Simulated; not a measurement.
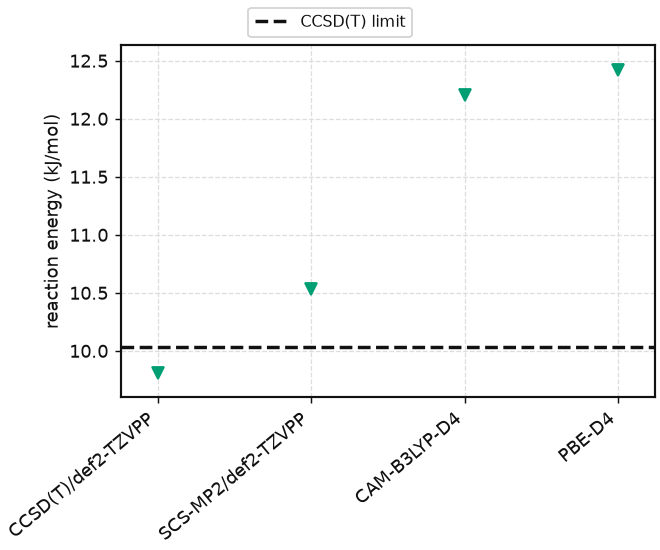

Electronic reaction energy of GaH₃SeO ([OH][GaH][SeH]) + CH₄OSi (CO[SiH]) [singlet] → CH₅GaOSe (C[O][GaH][SeH]) + SiH₂O (O[SiH]) [singlet] (SMILES in brackets) at several levels (functionals in def2-TZVPP unless a basis is named), isolated molecules at PBE0-D4 triple-zeta geometries, minima by their frequencies, no zero-point or thermal terms. The line is frozen-core CCSD(T) at the basis limit (MP2 extrapolated from triple and quadruple zeta, plus CCSD(T) less MP2 in a smaller set). The distance of CCSD(T)/def2-TZVPP and SCS-MP2/def2-TZVPP to the limit includes basis error.

Q: Which level comes closest to the line (CCSD(T) limit), and which misses most?

A: Closest CCSD(T)/def2-TZVPP (9.8 kJ/mol), against 10.0 kJ/mol; farthest PBE-D4 (12.4 kJ/mol).

Q: Give the values.

A:
| level | kJ/mol | less CCSD(T) limit |
| --- | --- | --- |
| CCSD(T)/def2-TZVPP | 9.8 | −0.2 |
| SCS-MP2/def2-TZVPP | 10.5 | 0.5 |
| CAM-B3LYP-D4 | 12.2 | 2.2 |
| PBE-D4 | 12.4 | 2.4 |
| CCSD(T) limit | 10.0 | 0.0 |

Caveats: no scalar relativity up to krypton; outer-core shells are correlated without core-valence functions, which makes the correlated values less sure; one conformer of each flexible molecule.
